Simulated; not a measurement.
# SiH4O: molecular dynamics (part 1 of 3)

The run: molecular dynamics of SiH4O. Method and program: RKS PBE/def2-SVP.

It belongs to a series of runs on one base structure; here: dynamics from the start.

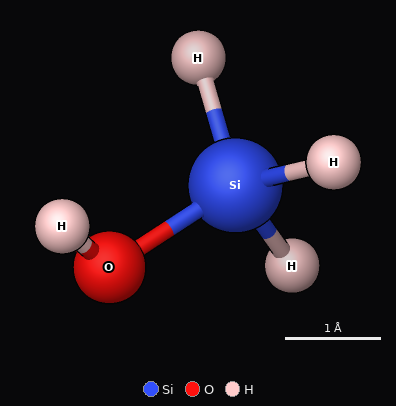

**Figure 1.** The input geometry (ball-and-stick view, seen at a tilt). Bond lengths as drawn: H–O 0.97 Å, H–Si 1.50 to 1.51 Å and O–Si 1.68 Å.

Input
```yaml
crystal:
  periodic: [false, false, false]
  atoms:
    - { symbol: Si, position_ang: [-0.024136, -0.026642, 0.000984] }
    - { symbol: O, position_ang: [0.00557, -0.103848, 1.681731] }
    - { symbol: H, position_ang: [-0.867307, -0.143521, 2.108846] }
    - { symbol: H, position_ang: [1.410179, 0.021329, -0.428732] }
    - { symbol: H, position_ang: [-0.740184, 1.201726, -0.506162] }
    - { symbol: H, position_ang: [-0.692222, -1.230442, -0.618167] }
basis:
  gaussian: { orbitals: def2-SVP }
hamiltonian:
  xc: pbe
md:
  timestep: 0.5
  n_steps: 150
  ensemble: nvt_nose_hoover
  temperature: 3000.0
  initial_velocities: maxwell_boltzmann
  seed: 112419
```

Hardware: 1 thread of Arm Neoverse V2, 24 GiB of memory available, shared host.

Launched with:
```bash
dft run input.yaml --threads 1 --pin off --max-ram 2048MiB --backend cpu --events-out ev --progress --plain --runs-dir out
```

The program's output
```
Engine: dft, aarch64-unknown-linux-gnu
Functional definition: PBE
  parameter kappa = 0.804
  parameter beta = 0.06672455060314922
  exchange = pbe_x(kappa = kappa, mu = beta*pi^2/3)
  correlation = pbe_c(beta = beta)
571 factors; their error is unknown
mean field evaluation 1: about -9975.0079 eV, gradient 5.2e1 eV
mean field evaluation 2: about -9949.1907 eV, gradient 1.2e2 eV
mean field evaluation 4: about -9979.7587 eV, gradient 2.5e0 eV
mean field evaluation 8: about -9979.7431 eV, gradient 2.7e-2 eV
mean field -9979.74305279 eV, -366.7487926771 hartree, gradient 2.6e-5 eV, S^2 0.000000; 0 other end points of the search recorded, 0 dependent functions left out
the calculation of the forces begins
reference -9979.74308131 eV, -366.7487937252 hartree; 13, 13 occupied and 39, 39 virtual orbitals, 571 factors
md step     0: t =     0.00 fs  T =  3000.0 K  F+E_penalty+E_count = -9979.74305279 eV  E_kin = 1.551120 eV  conserved = -9978.19193280 eV  (22 SCF iters)
these checks for a lower state are left out or cut short: starts, cluster_reference, orbital_swaps, neighbouring_geometries, increment
571 factors; their error is unknown
mean field evaluation 16: about -9979.7543 eV, gradient 1.3e-2 eV
mean field -9979.71781405 eV, -366.7478651705 hartree, gradient 1.3e-5 eV, S^2 0.000000; 0 other end points of the search recorded, 0 dependent functions left out
the calculation of the forces begins
reference -9979.71784253 eV, -366.7478662172 hartree; 13, 13 occupied and 39, 39 virtual orbitals, 571 factors
md step     1: t =     0.50 fs  T =  2951.4 K  F+E_penalty+E_count = -9979.71781405 eV  E_kin = 1.526000 eV  conserved = -9978.19181392 eV  (24 SCF iters)
[... from here on the SCF iterations and repeated set-up lines of each step are left out, up to the last step ...]
md step     2: t =     1.00 fs  T =  2812.2 K  F+E_penalty+E_count = -9979.64519684 eV  E_kin = 1.454034 eV  conserved = -9978.19116426 eV  (24 SCF iters)
md step     3: t =     1.50 fs  T =  2602.5 K  F+E_penalty+E_count = -9979.53572828 eV  E_kin = 1.345613 eV  conserved = -9978.19012287 eV  (26 SCF iters)
md step     4: t =     2.00 fs  T =  2353.6 K  F+E_penalty+E_count = -9979.40584276 eV  E_kin = 1.216921 eV  conserved = -9978.18894371 eV  (26 SCF iters)
md step     5: t =     2.50 fs  T =  2100.6 K  F+E_penalty+E_count = -9979.27398066 eV  E_kin = 1.086103 eV  conserved = -9978.18792452 eV  (26 SCF iters)
md step     6: t =     3.00 fs  T =  1873.8 K  F+E_penalty+E_count = -9979.15605853 eV  E_kin = 0.968832 eV  conserved = -9978.18731074 eV  (26 SCF iters)
md step     7: t =     3.50 fs  T =  1691.7 K  F+E_penalty+E_count = -9979.06174916 eV  E_kin = 0.874679 eV  conserved = -9978.18720508 eV  (26 SCF iters)
md step     8: t =     4.00 fs  T =  1558.0 K  F+E_penalty+E_count = -9978.99287175 eV  E_kin = 0.805532 eV  conserved = -9978.18753970 eV  (26 SCF iters)
md step     9: t =     4.50 fs  T =  1463.1 K  F+E_penalty+E_count = -9978.94433854 eV  E_kin = 0.756498 eV  conserved = -9978.18811947 eV  (26 SCF iters)
md step    10: t =     5.00 fs  T =  1390.0 K  F+E_penalty+E_count = -9978.90704211 eV  E_kin = 0.718704 eV  conserved = -9978.18871070 eV  (26 SCF iters)
md step    11: t =     5.50 fs  T =  1320.6 K  F+E_penalty+E_count = -9978.87142546 eV  E_kin = 0.682785 eV  conserved = -9978.18912031 eV  (26 SCF iters)
md step    12: t =     6.00 fs  T =  1241.5 K  F+E_penalty+E_count = -9978.83053202 eV  E_kin = 0.641887 eV  conserved = -9978.18924452 eV  (26 SCF iters)
md step    13: t =     6.50 fs  T =  1147.6 K  F+E_penalty+E_count = -9978.78172501 eV  E_kin = 0.593363 eV  conserved = -9978.18909242 eV  (26 SCF iters)
md step    14: t =     7.00 fs  T =  1042.0 K  F+E_penalty+E_count = -9978.72665954 eV  E_kin = 0.538744 eV  conserved = -9978.18878296 eV  (26 SCF iters)
md step    15: t =     7.50 fs  T =   932.4 K  F+E_penalty+E_count = -9978.66956953 eV  E_kin = 0.482086 eV  conserved = -9978.18849059 eV  (26 SCF iters)
md step    16: t =     8.00 fs  T =   826.9 K  F+E_penalty+E_count = -9978.61470994 eV  E_kin = 0.427517 eV  conserved = -9978.18834005 eV  (26 SCF iters)
md step    17: t =     8.50 fs  T =   730.0 K  F+E_penalty+E_count = -9978.56449008 eV  E_kin = 0.377453 eV  conserved = -9978.18832340 eV  (24 SCF iters)
md step    18: t =     9.00 fs  T =   643.4 K  F+E_penalty+E_count = -9978.51954620 eV  E_kin = 0.332662 eV  conserved = -9978.18830640 eV  (26 SCF iters)
md step    19: t =     9.50 fs  T =   568.7 K  F+E_penalty+E_count = -9978.48063619 eV  E_kin = 0.294055 eV  conserved = -9978.18813568 eV  (26 SCF iters)
md step    20: t =    10.00 fs  T =   512.1 K  F+E_penalty+E_count = -9978.45084169 eV  E_kin = 0.264774 eV  conserved = -9978.18775149 eV  (26 SCF iters)
md step    21: t =    10.50 fs  T =   485.4 K  F+E_penalty+E_count = -9978.43640661 eV  E_kin = 0.250988 eV  conserved = -9978.18723285 eV  (26 SCF iters)
md step    22: t =    11.00 fs  T =   504.2 K  F+E_penalty+E_count = -9978.44551520 eV  E_kin = 0.260709 eV  conserved = -9978.18676080 eV  (26 SCF iters)
md step    23: t =    11.50 fs  T =   582.4 K  F+E_penalty+E_count = -9978.48553600 eV  E_kin = 0.301124 eV  conserved = -9978.18653258 eV  (26 SCF iters)
md step    24: t =    12.00 fs  T =   726.6 K  F+E_penalty+E_count = -9978.56001521 eV  E_kin = 0.375676 eV  conserved = -9978.18667253 eV  (26 SCF iters)
md step    25: t =    12.50 fs  T =   932.6 K  F+E_penalty+E_count = -9978.66675508 eV  E_kin = 0.482192 eV  conserved = -9978.18718405 eV  (26 SCF iters)
md step    26: t =    13.00 fs  T =  1185.1 K  F+E_penalty+E_count = -9978.79771162 eV  E_kin = 0.612756 eV  conserved = -9978.18796199 eV  (26 SCF iters)
md step    27: t =    13.50 fs  T =  1460.7 K  F+E_penalty+E_count = -9978.94056140 eV  E_kin = 0.755224 eV  conserved = -9978.18884586 eV  (26 SCF iters)
md step    28: t =    14.00 fs  T =  1732.2 K  F+E_penalty+E_count = -9979.08116733 eV  E_kin = 0.895628 eV  conserved = -9978.18967496 eV  (26 SCF iters)
md step    29: t =    14.50 fs  T =  1974.1 K  F+E_penalty+E_count = -9979.20612158 eV  E_kin = 1.020689 eV  conserved = -9978.19031717 eV  (26 SCF iters)
md step    30: t =    15.00 fs  T =  2166.1 K  F+E_penalty+E_count = -9979.30488490 eV  E_kin = 1.119948 eV  conserved = -9978.19067677 eV  (26 SCF iters)
md step    31: t =    15.50 fs  T =  2296.3 K  F+E_penalty+E_count = -9979.37132602 eV  E_kin = 1.187296 eV  conserved = -9978.19070816 eV  (25 SCF iters)
md step    32: t =    16.00 fs  T =  2362.8 K  F+E_penalty+E_count = -9979.40443703 eV  E_kin = 1.221677 eV  conserved = -9978.19043362 eV  (25 SCF iters)
md step    33: t =    16.50 fs  T =  2372.5 K  F+E_penalty+E_count = -9979.40794888 eV  E_kin = 1.226693 eV  conserved = -9978.18995479 eV  (26 SCF iters)
md step    34: t =    17.00 fs  T =  2338.6 K  F+E_penalty+E_count = -9979.38881545 eV  E_kin = 1.209144 eV  conserved = -9978.18940419 eV  (26 SCF iters)
md step    35: t =    17.50 fs  T =  2276.6 K  F+E_penalty+E_count = -9979.35522020 eV  E_kin = 1.177093 eV  conserved = -9978.18888642 eV  (26 SCF iters)
md step    36: t =    18.00 fs  T =  2201.6 K  F+E_penalty+E_count = -9979.31500010 eV  E_kin = 1.138319 eV  conserved = -9978.18845153 eV  (24 SCF iters)
md step    37: t =    18.50 fs  T =  2126.5 K  F+E_penalty+E_count = -9979.27485340 eV  E_kin = 1.099491 eV  conserved = -9978.18812641 eV  (26 SCF iters)
md step    38: t =    19.00 fs  T =  2061.2 K  F+E_penalty+E_count = -9979.23991112 eV  E_kin = 1.065707 eV  conserved = -9978.18794509 eV  (26 SCF iters)
md step    39: t =    19.50 fs  T =  2011.5 K  F+E_penalty+E_count = -9979.21323287 eV  E_kin = 1.040007 eV  conserved = -9978.18793506 eV  (26 SCF iters)
md step    40: t =    20.00 fs  T =  1978.5 K  F+E_penalty+E_count = -9979.19537768 eV  E_kin = 1.022968 eV  conserved = -9978.18808442 eV  (26 SCF iters)
md step    41: t =    20.50 fs  T =  1958.9 K  F+E_penalty+E_count = -9979.18449683 eV  E_kin = 1.012806 eV  conserved = -9978.18833697 eV  (26 SCF iters)
md step    42: t =    21.00 fs  T =  1945.8 K  F+E_penalty+E_count = -9979.17705136 eV  E_kin = 1.006059 eV  conserved = -9978.18862095 eV  (26 SCF iters)
md step    43: t =    21.50 fs  T =  1931.2 K  F+E_penalty+E_count = -9979.16877437 eV  E_kin = 0.998509 eV  conserved = -9978.18888694 eV  (26 SCF iters)
md step    44: t =    22.00 fs  T =  1906.8 K  F+E_penalty+E_count = -9979.15539011 eV  E_kin = 0.985897 eV  conserved = -9978.18911751 eV  (25 SCF iters)
md step    45: t =    22.50 fs  T =  1865.0 K  F+E_penalty+E_count = -9979.13294021 eV  E_kin = 0.964258 eV  conserved = -9978.18931018 eV  (25 SCF iters)
md step    46: t =    23.00 fs  T =  1799.0 K  F+E_penalty+E_count = -9979.09795334 eV  E_kin = 0.930132 eV  conserved = -9978.18944357 eV  (25 SCF iters)
md step    47: t =    23.50 fs  T =  1704.0 K  F+E_penalty+E_count = -9979.04788770 eV  E_kin = 0.881017 eV  conserved = -9978.18946266 eV  (26 SCF iters)
md step    48: t =    24.00 fs  T =  1578.8 K  F+E_penalty+E_count = -9978.98208503 eV  E_kin = 0.816319 eV  conserved = -9978.18928677 eV  (26 SCF iters)
md step    49: t =    24.50 fs  T =  1428.4 K  F+E_penalty+E_count = -9978.90302527 eV  E_kin = 0.738551 eV  conserved = -9978.18886422 eV  (27 SCF iters)
md step    50: t =    25.00 fs  T =  1264.9 K  F+E_penalty+E_count = -9978.81705816 eV  E_kin = 0.654001 eV  conserved = -9978.18824518 eV  (26 SCF iters)
md step    51: t =    25.50 fs  T =  1106.1 K  F+E_penalty+E_count = -9978.73360106 eV  E_kin = 0.571912 eV  conserved = -9978.18759753 eV  (26 SCF iters)
md step    52: t =    26.00 fs  T =   971.0 K  F+E_penalty+E_count = -9978.66260434 eV  E_kin = 0.502038 eV  conserved = -9978.18712429 eV  (27 SCF iters)
md step    53: t =    26.50 fs  T =   873.7 K  F+E_penalty+E_count = -9978.61153509 eV  E_kin = 0.451757 eV  conserved = -9978.18692959 eV  (27 SCF iters)
md step    54: t =    27.00 fs  T =   821.1 K  F+E_penalty+E_count = -9978.58378430 eV  E_kin = 0.424529 eV  conserved = -9978.18696879 eV  (26 SCF iters)
md step    55: t =    27.50 fs  T =   813.0 K  F+E_penalty+E_count = -9978.57922141 eV  E_kin = 0.420367 eV  conserved = -9978.18712490 eV  (24 SCF iters)
md step    56: t =    28.00 fs  T =   846.0 K  F+E_penalty+E_count = -9978.59585301 eV  E_kin = 0.437395 eV  conserved = -9978.18731095 eV  (27 SCF iters)
md step    57: t =    28.50 fs  T =   915.0 K  F+E_penalty+E_count = -9978.63111640 eV  E_kin = 0.473102 eV  conserved = -9978.18750304 eV  (26 SCF iters)
md step    58: t =    29.00 fs  T =  1014.9 K  F+E_penalty+E_count = -9978.68226192 eV  E_kin = 0.524752 eV  conserved = -9978.18771366 eV  (26 SCF iters)
md step    59: t =    29.50 fs  T =  1139.6 K  F+E_penalty+E_count = -9978.74615668 eV  E_kin = 0.589217 eV  conserved = -9978.18796094 eV  (26 SCF iters)
md step    60: t =    30.00 fs  T =  1281.7 K  F+E_penalty+E_count = -9978.81897785 eV  E_kin = 0.662683 eV  conserved = -9978.18825568 eV  (25 SCF iters)
md step    61: t =    30.50 fs  T =  1432.1 K  F+E_penalty+E_count = -9978.89603433 eV  E_kin = 0.740474 eV  conserved = -9978.18859525 eV  (25 SCF iters)
md step    62: t =    31.00 fs  T =  1580.4 K  F+E_penalty+E_count = -9978.97182848 eV  E_kin = 0.817124 eV  conserved = -9978.18895445 eV  (25 SCF iters)
md step    63: t =    31.50 fs  T =  1715.2 K  F+E_penalty+E_count = -9979.04050296 eV  E_kin = 0.886831 eV  conserved = -9978.18927280 eV  (25 SCF iters)
md step    64: t =    32.00 fs  T =  1826.7 K  F+E_penalty+E_count = -9979.09684215 eV  E_kin = 0.944465 eV  conserved = -9978.18945159 eV  (25 SCF iters)
md step    65: t =    32.50 fs  T =  1909.1 K  F+E_penalty+E_count = -9979.13782514 eV  E_kin = 0.987094 eV  conserved = -9978.18938045 eV  (25 SCF iters)
md step    66: t =    33.00 fs  T =  1964.2 K  F+E_penalty+E_count = -9979.16427787 eV  E_kin = 1.015577 eV  conserved = -9978.18900452 eV  (25 SCF iters)
md step    67: t =    33.50 fs  T =  2002.2 K  F+E_penalty+E_count = -9979.18161576 eV  E_kin = 1.035229 eV  conserved = -9978.18840551 eV  (25 SCF iters)
md step    68: t =    34.00 fs  T =  2039.5 K  F+E_penalty+E_count = -9979.19855640 eV  E_kin = 1.054527 eV  conserved = -9978.18781458 eV  (24 SCF iters)
md step    69: t =    34.50 fs  T =  2092.3 K  F+E_penalty+E_count = -9979.22368149 eV  E_kin = 1.081788 eV  conserved = -9978.18750536 eV  (24 SCF iters)
md step    70: t =    35.00 fs  T =  2168.8 K  F+E_penalty+E_count = -9979.26147113 eV  E_kin = 1.121367 eV  conserved = -9978.18761885 eV  (25 SCF iters)
md step    71: t =    35.50 fs  T =  2266.2 K  F+E_penalty+E_count = -9979.31029158 eV  E_kin = 1.171725 eV  conserved = -9978.18808127 eV  (25 SCF iters)
md step    72: t =    36.00 fs  T =  2372.0 K  F+E_penalty+E_count = -9979.36347638 eV  E_kin = 1.226415 eV  conserved = -9978.18868530 eV  (25 SCF iters)
md step    73: t =    36.50 fs  T =  2469.8 K  F+E_penalty+E_count = -9979.41236016 eV  E_kin = 1.276972 eV  conserved = -9978.18923117 eV  (25 SCF iters)
md step    74: t =    37.00 fs  T =  2544.8 K  F+E_penalty+E_count = -9979.44922682 eV  E_kin = 1.315776 eV  conserved = -9978.18960743 eV  (25 SCF iters)
md step    75: t =    37.50 fs  T =  2587.2 K  F+E_penalty+E_count = -9979.46894801 eV  E_kin = 1.337693 eV  conserved = -9978.18979308 eV  (23 SCF iters)
md step    76: t =    38.00 fs  T =  2592.4 K  F+E_penalty+E_count = -9979.46924176 eV  E_kin = 1.340369 eV  conserved = -9978.18982728 eV  (25 SCF iters)
md step    77: t =    38.50 fs  T =  2560.0 K  F+E_penalty+E_count = -9979.45002311 eV  E_kin = 1.323621 eV  conserved = -9978.18977517 eV  (26 SCF iters)
md step    78: t =    39.00 fs  T =  2491.9 K  F+E_penalty+E_count = -9979.41237086 eV  E_kin = 1.288427 eV  conserved = -9978.18970124 eV  (26 SCF iters)
md step    79: t =    39.50 fs  T =  2390.5 K  F+E_penalty+E_count = -9979.35754879 eV  E_kin = 1.235978 eV  conserved = -9978.18964682 eV  (26 SCF iters)
md step    80: t =    40.00 fs  T =  2257.3 K  F+E_penalty+E_count = -9979.28644261 eV  E_kin = 1.167135 eV  conserved = -9978.18960781 eV  (26 SCF iters)
md step    81: t =    40.50 fs  T =  2093.8 K  F+E_penalty+E_count = -9979.19968729 eV  E_kin = 1.082558 eV  conserved = -9978.18952863 eV  (26 SCF iters)
md step    82: t =    41.00 fs  T =  1902.4 K  F+E_penalty+E_count = -9979.09856594 eV  E_kin = 0.983596 eV  conserved = -9978.18931688 eV  (26 SCF iters)
md step    83: t =    41.50 fs  T =  1689.8 K  F+E_penalty+E_count = -9978.98645230 eV  E_kin = 0.873690 eV  conserved = -9978.18888069 eV  (26 SCF iters)
md step    84: t =    42.00 fs  T =  1469.3 K  F+E_penalty+E_count = -9978.87016498 eV  E_kin = 0.759663 eV  conserved = -9978.18819789 eV  (26 SCF iters)
md step    85: t =    42.50 fs  T =  1260.9 K  F+E_penalty+E_count = -9978.76022675 eV  E_kin = 0.651929 eV  conserved = -9978.18737741 eV  (26 SCF iters)
md step    86: t =    43.00 fs  T =  1088.5 K  F+E_penalty+E_count = -9978.66914957 eV  E_kin = 0.562781 eV  conserved = -9978.18665951 eV  (26 SCF iters)
md step    87: t =    43.50 fs  T =   972.6 K  F+E_penalty+E_count = -9978.60781848 eV  E_kin = 0.502879 eV  conserved = -9978.18631118 eV  (26 SCF iters)
md step    88: t =    44.00 fs  T =   923.4 K  F+E_penalty+E_count = -9978.58152966 eV  E_kin = 0.477447 eV  conserved = -9978.18646827 eV  (26 SCF iters)
md step    89: t =    44.50 fs  T =   936.7 K  F+E_penalty+E_count = -9978.58795939 eV  E_kin = 0.484307 eV  conserved = -9978.18705087 eV  (26 SCF iters)
md step    90: t =    45.00 fs  T =   996.0 K  F+E_penalty+E_count = -9978.61830048 eV  E_kin = 0.514948 eV  conserved = -9978.18782217 eV  (26 SCF iters)
md step    91: t =    45.50 fs  T =  1078.9 K  F+E_penalty+E_count = -9978.66074818 eV  E_kin = 0.557856 eV  conserved = -9978.18853217 eV  (26 SCF iters)
md step    92: t =    46.00 fs  T =  1164.7 K  F+E_penalty+E_count = -9978.70427823 eV  E_kin = 0.602177 eV  conserved = -9978.18902796 eV  (26 SCF iters)
```

Cost: the PBE/def2-SVP dynamics run behind this (6 atoms in its input) took 1.9 min on one thread of Arm Neoverse V2. The machine was shared, so the time is rough. The program was a development build.
